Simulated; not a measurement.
# Eu (fcc type): the cost of one run

Program: an electronic-structure code. Level of theory: DFT, PBE, PAW with the program's default frozen-core files, scalar-relativistic. These are calculated values, not measurements.

### Step 1. Starting point

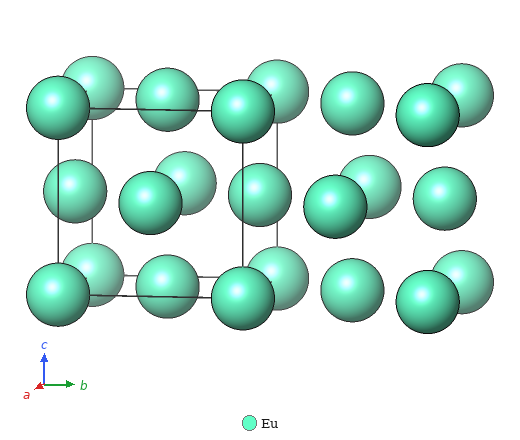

Start, viewed slightly off an axis; europium green. 1×2×1 cells are drawn. Atoms on the faces are drawn again on the opposite ones. The cell drawn here is the conventional one.

As a file:

```
CELL_PARAMETERS angstrom
0.00000 2.76421 2.76421
2.76421 0.00000 2.76421
2.76421 2.76421 0.00000
ATOMIC_POSITIONS crystal
Eu 0.00000 0.00000 0.00000
```

### Step 2. Cell relaxed at zero pressure, PAW

Input file input.yaml:

```yaml
crystal:
  lattice:
    - [0.0, 2.7642129177, 2.7642129177]
    - [2.7642129177, 0.0, 2.7642129177]
    - [2.7642129177, 2.7642129177, 0.0]
  atoms:
    - { symbol: Eu, position: [0.0, 0.0, 0.0], spin: 7.0 }
magnetization:
  spin_polarized: true
kpoints:
  mp_grid: { grid: [12, 12, 12] }
scf:
  occupations: { method: fermi_dirac, width: 0.1 }
hamiltonian:
  xc: pbe
  pseudopotentials: { kind: paw }
output:
  forces: true
  stress: true
relax:
  f_tol: 0.005
  max_steps: 40
  cell: {}
```

Command:

```console
$ dft run input.yaml --threads 2 --pin off --max-ram 7168MiB --backend cpu --events-out ev --progress --plain --runs-dir out
```

**Question.** How long does this run take on 2 threads of Arm Neoverse V2, shared host, and how much memory does it need?

About 10 s, with a peak of 0.37 GiB.
